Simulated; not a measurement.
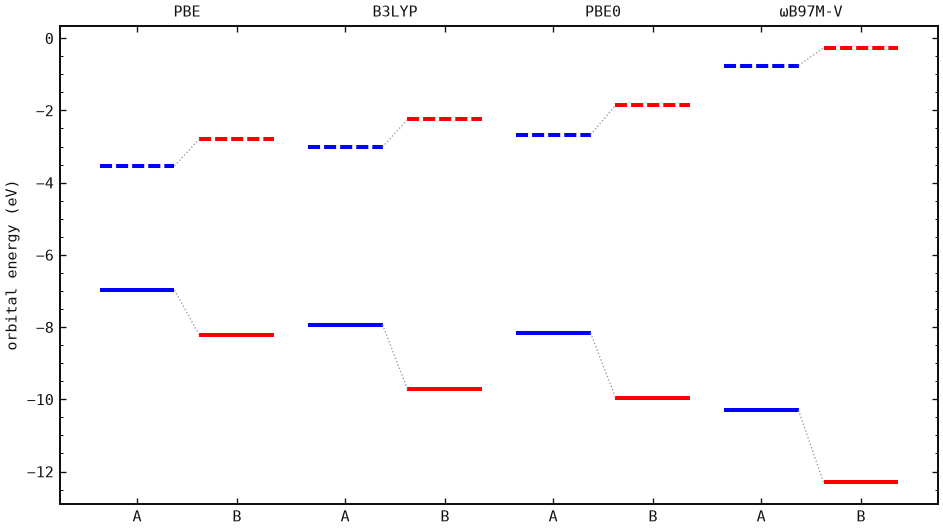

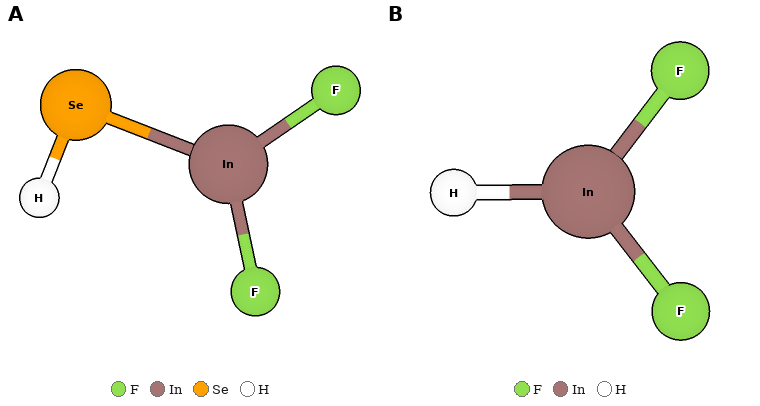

One change: A, InHSeF₂ (SMILES [F][In]([F])[SeH]), becomes B, InHF₂ (SMILES [F][InH][F]). SeH on In is replaced by H. HOMO (solid) and LUMO (dashed) computed in def2-TZVPP at PBE0-D4/def2-TZVP geometries, both minima by their frequencies, gas phase.

Q: What does the change do to HOMO and LUMO?

A: PBE: the HOMO falls by 1.25 eV, the LUMO rises by 0.75 eV, and the separation goes from 3.44 to 5.44 eV. B3LYP: the HOMO falls by 1.80 eV, the LUMO rises by 0.76 eV, and the separation goes from 4.92 to 7.48 eV. PBE0: the HOMO falls by 1.80 eV, the LUMO rises by 0.82 eV, and the separation goes from 5.48 to 8.10 eV. ωB97M-V: the HOMO falls by 2.00 eV, the LUMO rises by 0.49 eV, and the separation goes from 9.55 to 12.03 eV.

Q: Do the functionals agree on the effect?

A: They agree on the direction for both levels; the HOMO shift lies between −2.00 and −1.25 eV and the LUMO shift between 0.49 and 0.82 eV, while the separations themselves differ by up to 6.6 eV between functionals.

Caveats: core potentials past krypton; spin-orbit coupling is left out, and with In it can shift these values.
